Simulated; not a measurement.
C$_{2}$H$_{9}$BO: several calculations on one system

**1. Relaxation**

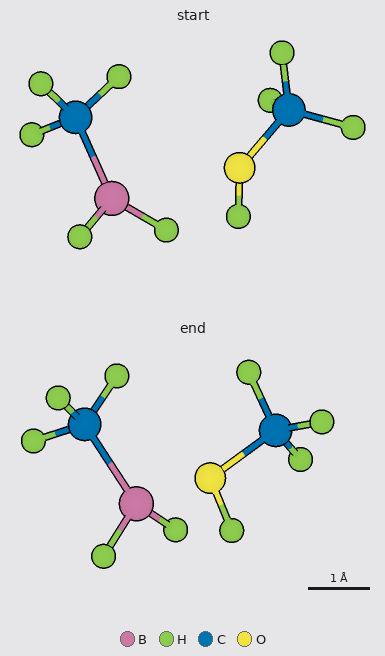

The structure of C₂H₉BO before (top) and after (bottom) a relaxation, at one scale.

The picture is a ball-and-stick view, seen from a free direction.

The run was meant to prepare an end point of a later path (reaction) calculation, from a guessed geometry; whether the relaxed structure still is that end point isn't judged here.

Theory: RKS PBE/6-31G* in the program.

The input:
```yaml
crystal:
  periodic: [false, false, false]
  atoms:
    - { symbol: B, position_ang: [0.021346, -0.216081, -0.175747] }
    - { symbol: H, position_ang: [-0.184273, -0.539964, 0.963647] }
    - { symbol: C, position_ang: [1.479575, -0.186066, -0.741108] }
    - { symbol: H, position_ang: [1.698652, -1.236672, -1.037136] }
    - { symbol: H, position_ang: [1.600143, 0.420508, -1.654064] }
    - { symbol: H, position_ang: [2.259036, 0.086181, -0.008667] }
    - { symbol: H, position_ang: [-0.940928, -0.0965, -0.896138] }
    - { symbol: O, position_ang: [-0.431196, 1.999161, 1.105122] }
    - { symbol: C, position_ang: [0.680284, 2.31586, 1.951139] }
    - { symbol: H, position_ang: [1.387175, 1.470461, 2.059469] }
    - { symbol: H, position_ang: [1.210699, 3.155008, 1.475267] }
    - { symbol: H, position_ang: [0.347927, 2.635105, 2.958364] }
    - { symbol: H, position_ang: [-0.814342, 1.148498, 1.449449] }
basis:
  gaussian: { orbitals: "6-31G*" }
hamiltonian:
  xc: pbe
relax:
  f_tol: 0.03
  max_steps: 50
output:
  orbitals: {}
```

Launched with:
```bash
dft run input.yaml --threads 1 --pin off --max-ram 2048MiB --backend cpu --events-out ev --progress --plain --runs-dir out
```

What changed between the two?

Answer. Over 10 geometry steps the energy falls by 49.0 kJ/mol. The largest force component goes from 0.71 to 0.027 eV/Å. H11 moves most after the best rigid fit: 1.15 Å. Largest moves by element: H 1.15 Å, O 0.58 Å, B 0.43 Å, C 0.31 Å. Some distances before and after: B1–O8 2.599 → 1.719 Å, B1–C3 1.564 → 1.600 Å, B1–H2 1.202 → 1.226 Å, O8–C9 1.432 → 1.453 Å. Bond angles that change, for instance: C3–B1–H7 121.7° → 116.3°, H2–B1–C3 120.5° → 116.5°, H2–B1–H7 117.1° → 113.6°. The run took 23 s on 1 thread of Intel(R) Xeon(R) Platinum 8488C (Sapphire Rapids), with other jobs on the host, peak memory 0.14 GiB.

**2. Relaxation**

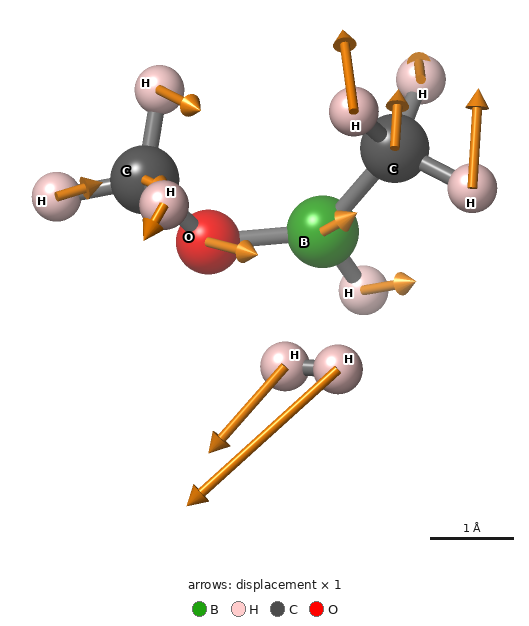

This is a relaxation of C2H9BO. The starting structure is drawn; orange arrows show the displacements, at their true length. The two geometries are superimposed by the best rigid fit.

Style: ball-and-stick. Shown face on.

The run was meant to prepare an end point of a later path (reaction) calculation, from a guessed geometry; whether the relaxed structure still is that end point isn't judged here.

All numbers below come from RKS PBE/6-31G*. (no spin polarisation; force threshold 0.03 eV/Å; at most 50 steps)

**Describe the change and its energy.**

The largest move after the best rigid fit is that of an H atom, 2.47 Å. Largest moves by element: H 2.47 Å, O 0.87 Å, C 0.84 Å, B 0.55 Å. Near-neighbour distances that change, for instance: H–H 0.712 → 0.753 Å, B–O 1.388 → 1.365 Å, C–H 1.107 → 1.103 Å. Bond angles that change, for instance: B–O–C 121.1° → 124.8°, O–C–H 111.0° → 108.0°. Among other motions, groups turn about C–O by about 65°. Over 36 accepted moves (42 points after the start) the energy falls by 23.8 kJ/mol. Largest force component: 1.6 eV/Å at the start, 0.02 eV/Å at the end. The line search rejected the trial steps at points 4, 11, 25, 27, 33, 40 of the run, counted from 0. The forces were under the threshold at step 13 (counted from 0), but the run went on from there.

**3. Path**

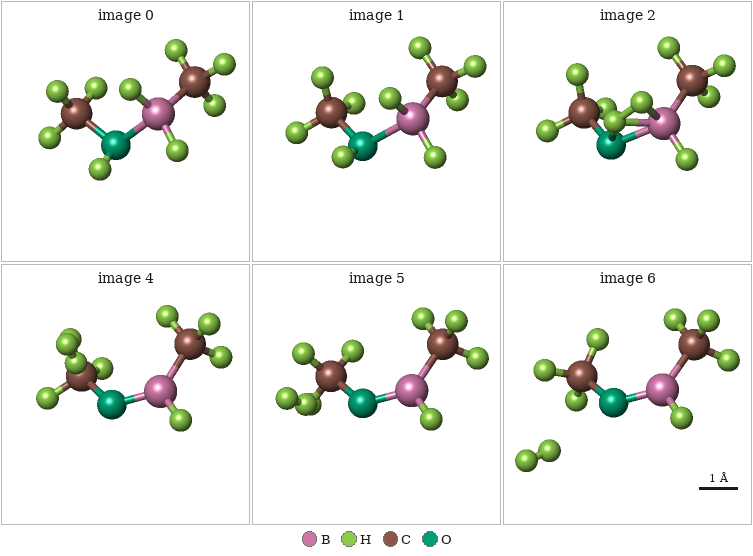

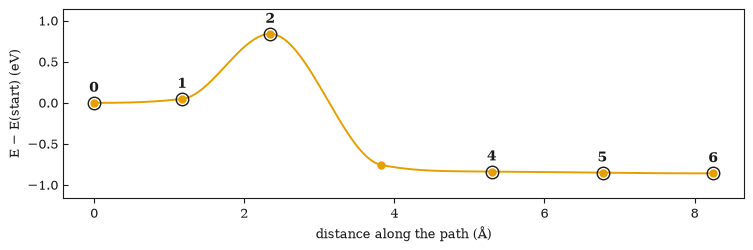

A search for the minimum-energy path of C₂H₉BO by the nudged elastic band. Images are numbered from 0 (start) to 6 (end). Style: ball-and-stick. Shown from a free direction.

These are results of an electronic-structure code, RKS PBE/6-31G*, not measurements. Settings: 5 movable images; climbing image; force threshold 0.05 eV/Å; iteration limit 60; starting path through a guess of the saddle point.

Q: Read off the barrier and say what moves.

A: The energy climbs by 0.84 eV to image 2 and then falls by 1.70 eV, so the end point sits at −0.86 eV. Breaking: B–H (1.23 → 4.31 Å), H–O (0.98 → 2.55 Å). Forming: H–H (2.52 → 0.75 Å). The band converged in 15 iterations, with a climbing image at the top. At the top, the vibrational analysis gives one imaginary mode (1194i cm⁻¹), as a transition state must have.

The run took 2.4 min on 1 thread of Intel(R) Xeon(R) Platinum 8488C (Sapphire Rapids), with other jobs on the host, peak memory 0.13 GiB.
